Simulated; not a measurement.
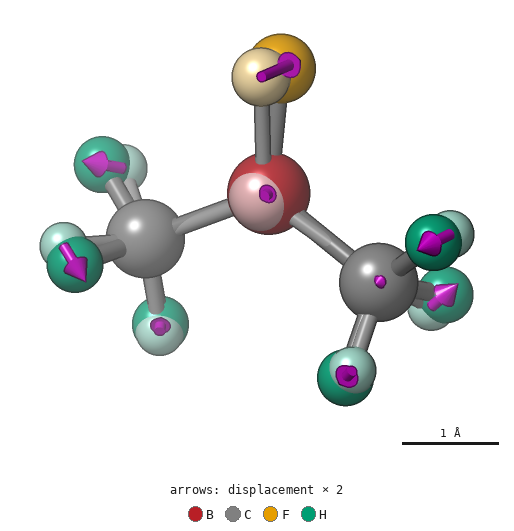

This is a relaxation of C2H6BF. The starting structure is drawn faded, the final one solid; purple arrows show the displacements, 2 times their true length. The two geometries are superimposed by the best rigid fit.

Style: ball-and-stick. Shown at a tilt.

It is one of the separated products of a reaction.

These are results of RKS PBE0-D4/def2-TZVP, not measurements. (force threshold 0.005 eV/Å; at most 200 steps)

**Atoms of which element are displaced furthest, and by how much?**

Fluorine: up to 0.41 Å, against 0.28 Å for hydrogen.

**What happened in the run?**

The F atom moves most after the best rigid fit: 0.41 Å. By element the largest moves are F 0.41 Å, H 0.28 Å, B 0.11 Å, C 0.06 Å. Among the contacts that change: B–F 1.346 → 1.338 Å. Bond angles that change, for instance: B–C–H 110.5° → 112.8°. Among other motions, groups turn about B–C by about 25°, B–C by about 25°. Over 17 accepted moves (22 points after the start) the energy falls by 0.40 kJ/mol. The largest force component goes from 0.38 to 0.0035 eV/Å. The line search rejected the trial steps at points 5, 7, 8, 11, 16 of the run, counted from 0.

Timing: the PBE0-D4/def2-TZVP relaxation behind this (10 atoms in its input) took 14 s of wall time on one NVIDIA H100 GPU, with 4 threads of AMD EPYC 7R13. The command was `dft run in.yaml --threads 4 --pin off --events-out ev --progress --plain --max-ram 41984MiB --backend cuda --devices 0, --max-vram 37GiB`. The host and GPU were shared, and the program was a development build.
